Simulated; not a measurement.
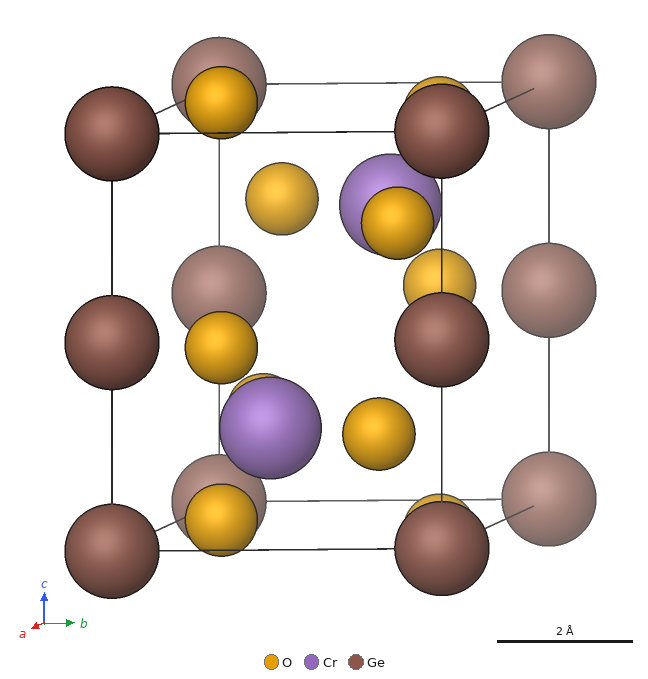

We look at a spheres-only model of the crystal slightly off an axis. One simulation cell is framed, with atoms on its boundary repeated.

```
CELL_PARAMETERS angstrom
2.74995 4.07460 0.00000
2.74995 -4.07460 0.00000
0.00000 0.00000 -6.28886
ATOMIC_POSITIONS crystal
O 0.25030 0.74970 0.95660
O 0.74970 0.25030 0.45660
O 0.74970 0.25030 0.04340
O 0.25030 0.74970 0.54340
Cr 0.36258 0.63742 0.75000
Cr 0.63742 0.36258 0.25000
O 0.73800 0.78060 0.75000
O 0.26200 0.21940 0.25000
O 0.78060 0.73800 0.25000
O 0.21940 0.26200 0.75000
Ge 0.00000 0.00000 0.00000
Ge 0.00000 0.00000 0.50000
```

All computed values are from the program, DFT, PAW plane waves, r2SCAN. Settings: 500 eV cutoff, a 7×7×5 grid in reciprocal space, Fermi-Dirac smearing of 0.1 eV, no spin polarisation (a spin-restricted run, not always the ground state). The pressure of the cell is 12 GPa.

What are the atomic charges by Bader's partition?

Answer. Cr +2.07 e; Ge +1.95 e; O -1.10 to -0.92 e.

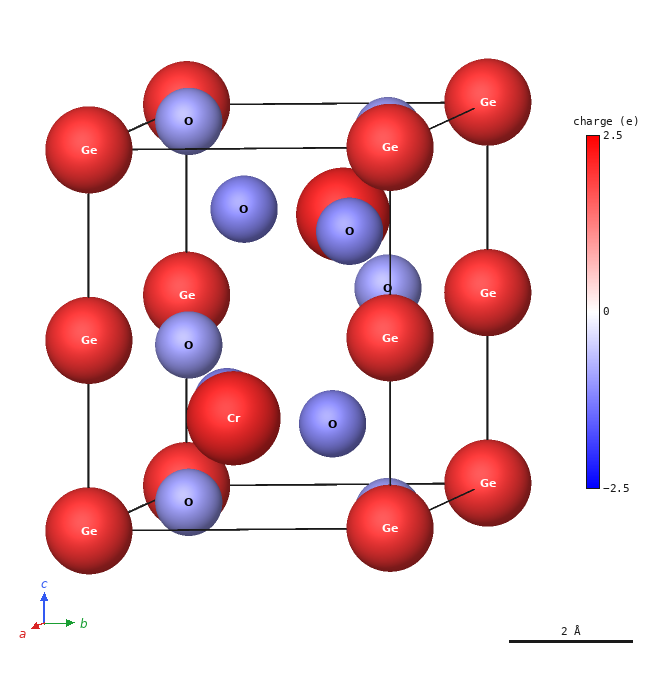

The atoms coloured by those charges.

Shown is a generated cell, made by putting these elements into a known structure type (the compound may or may not exist in this form), as it stood before any relaxation. A calculation with the program used it as input.

At this level of theory the cell isn't at rest (compressed, at 12 GPa and force components up to 2.7 eV/Å), so its distances can differ from those at equilibrium, the more so the softer the solid.

The run behind this (12 atoms in its input) took 4.1 min (wall time) on one thread (processor not recorded). The program was a development build.
